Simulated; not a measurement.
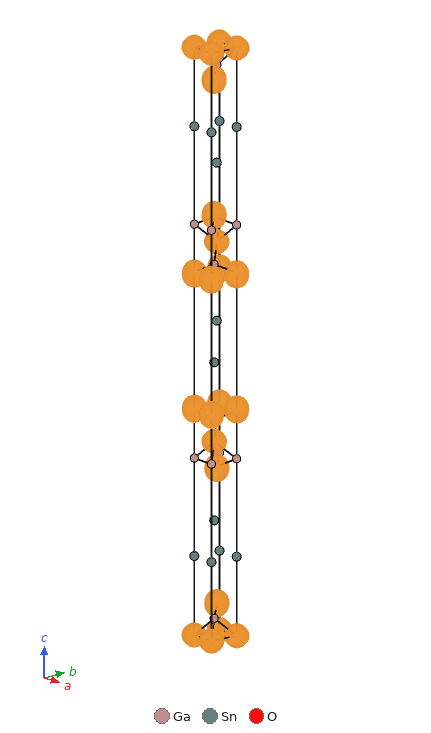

Figure. Ga$_{2}$Sn$_{2}$O$_{3}$. Isosurface of the ELF at 0.6 (orange), seen slightly off an axis. Core shells and regions of very low density are left out. Sticks mark near contacts.

Space group R-3m; a generated structure, not necessarily the stable one.

All numbers below come from an electronic-structure code, DFT PBE, scalar-relativistic, plane waves, PAW.

The calculation's input:

```
crystal:
  lattice:
    - [1.5540265279, 0.8972176342, 14.453250068]
    - [-1.5540265279, 0.8972176342, 14.453250068]
    - [0.0, -1.7944352684, 14.453250068]
  atoms:
    - { symbol: Ga, position: [0.6989829677, 0.6989829677, 0.6989829677] }
    - { symbol: Ga, position: [0.3010170323, 0.3010170323, 0.3010170323] }
    - { symbol: Sn, position: [0.134400249, 0.134400249, 0.134400249] }
    - { symbol: Sn, position: [0.865599751, 0.865599751, 0.865599751] }
    - { symbol: O, position: [0.3823218726, 0.3823218726, 0.3823218726] }
    - { symbol: O, position: [0.6176781274, 0.6176781274, 0.6176781274] }
    - { symbol: O, position: [0.0, 0.0, 0.0] }
basis:
  ecutwfc: 420
kpoints:
  mp_grid: { grid: [12, 12, 12] }
hamiltonian:
  xc: pbe
scf:
  occupations: { method: gaussian, width: 0.1 }
output:
  forces: true
  stress: true
  eigenvalues: true
  write_density: true
  write_potential: true
  elf: true
  volumetric_format: npy
relax:
  adjacent_minimum: "off"
  f_tol: 0.001
  max_steps: 60
  cell: { stress_tol: 0.01 }
```

Launched as:

```sh
dft run input.yaml --threads 3 --pin off --max-ram 7680MiB --backend cpu --events-out ev --progress --plain --runs-dir out
```

Below, planes, directions and counts refer to the conventional cell (a = 3.11 Å, b = 3.11 Å, c = 43.43 Å, α = 90.00°, β = 90.00°, γ = 120.00°).

The fields are those of the run's last geometry, not of the input's.

Q: What do the ELF domains correspond to?

A: The ELF exceeds this value in nine regions wrapped around O (the valence shell of each), counted in one cell of 21 atoms. Regions shared between cells count once.

Values along some short contacts:
Ga–O (1.93 Å): the ELF peaks at about 0.85 in the valence shell of O, 0.6 Å from its nucleus, and is about 0.35 at the midpoint. Sn–Sn (3.11 Å): the ELF is about 0.35 at the midpoint.

Timing: the PBE cell relaxation behind this (7 atoms in its input) took 93 s of wall time on 3 threads of Arm Neoverse V2, with a peak memory of 0.98 GiB. The host was shared, so the time is rough. The program was a development build.
